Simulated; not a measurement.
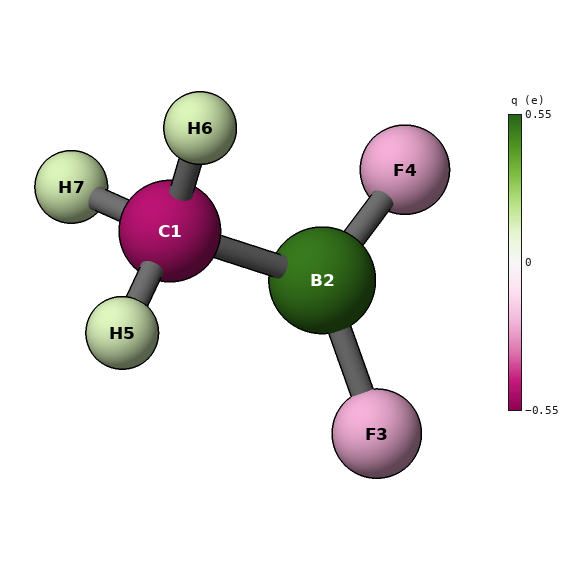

Atoms are coloured by their Mulliken charges. The computed structure is the end point of a PBE0-D4/def2-TZVP optimisation. No frequency run is at hand to confirm it as a minimum. Method: RKS PBE0-D4/def2-TZVP.

Which atom carries the highest charge (most positive or least negative)?

B2 (0.50 e).

And the lowest?

C1 (−0.47 e).

List the Mulliken charges.

```tsv
atom	value (e)
C1	−0.47
B2	0.50
F3	−0.24
F4	−0.24
H5	0.15
H6	0.15
H7	0.15
```

Mulliken values depend strongly on the basis set and can even reverse the polarity of a bond.

Cost: the PBE0-D4/def2-TZVP relaxation behind this (7 atoms in its input) needed 17 s of wall time on 2 threads (processor not recorded). The program was a development build.
